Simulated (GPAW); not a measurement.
# Convergence calculation, with input and output: BSiH4Br

- system: BSiH4Br
- method: RPBE/plane waves, RKS, scalar-relativistic datasets (GPAW 26.7.0)

The geometry comes from this level: GFN2-xTB.

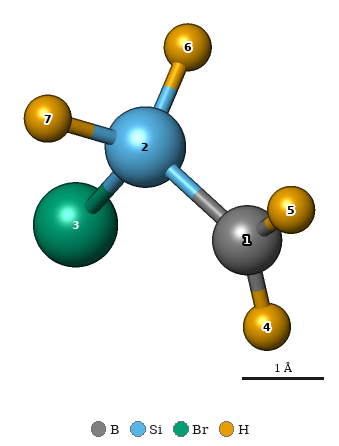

The structure as given in the input (ball-and-stick view, seen at a tilt; atoms are numbered from 1 in the order of the input). Bond lengths as drawn: Br–Si 2.24 Å, B–H 1.17 Å, B–Si 1.95 Å and H–Si 1.47 Å.

Summary:

- outcome: converged
- hardware: 1 thread of Intel Xeon @ 2.50GHz (Skylake/Cascade Lake), 189 GiB of memory available, shared host
- wall time: 85 s
- peak memory: 0.83 GiB

The input (run.py):
```python
import numpy as np
from ase.io import read
from ase.units import Debye
from gpaw import GPAW, PW

mol = read('run.xyz')
mol.center(vacuum=5.0)

energies, dipoles, levels = [], [], []
for ecut in [200, 300, 400, 500, 600, 700, 800]:
    gpaw_calc = GPAW(mode=PW(ecut), maxiter=150, xc='RPBE', txt=None)
    mol.calc = gpaw_calc
    energies.append(mol.get_potential_energy())
    dipoles.append(np.linalg.norm(mol.get_dipole_moment()) / Debye)
    levels.append(gpaw_calc.get_homo_lumo())
    print(f'ecut = {ecut}: E = {energies[-1]:.4f} eV, dipole = {dipoles[-1]:.3f} D, HOMO = {levels[-1][0]:.3f} eV, {gpaw_calc.get_number_of_iterations()} iterations')
    settled = len(levels) > 1 and abs(levels[-1][0] - levels[-2][0]) < 0.02
    if settled:
        print(f'HOMO settled to 0.02 eV at ecut = {ecut}')
        break
else:
    print('Not settled within the values tried')
```

File run.xyz:
```
7

B     -1.011410     0.140230    -0.730440
Si     0.583910     0.120940     0.384960
Br     1.079920    -1.943720     1.112090
H     -1.611260    -0.827540    -0.993180
H     -1.402840     1.151900    -1.167380
H      0.516480     0.855200     1.652850
H      1.845200     0.502990    -0.258910
```

Command:
```bash
OMP_NUM_THREADS=1 python run.py
```

Log:
```
ecut = 200: E = -24.3248 eV, dipole = 2.137 D, HOMO = -6.436 eV, 10 iterations
ecut = 300: E = -25.6392 eV, dipole = 2.123 D, HOMO = -6.457 eV, 10 iterations
ecut = 400: E = -26.0031 eV, dipole = 2.122 D, HOMO = -6.461 eV, 10 iterations
HOMO settled to 0.02 eV at ecut = 400
```
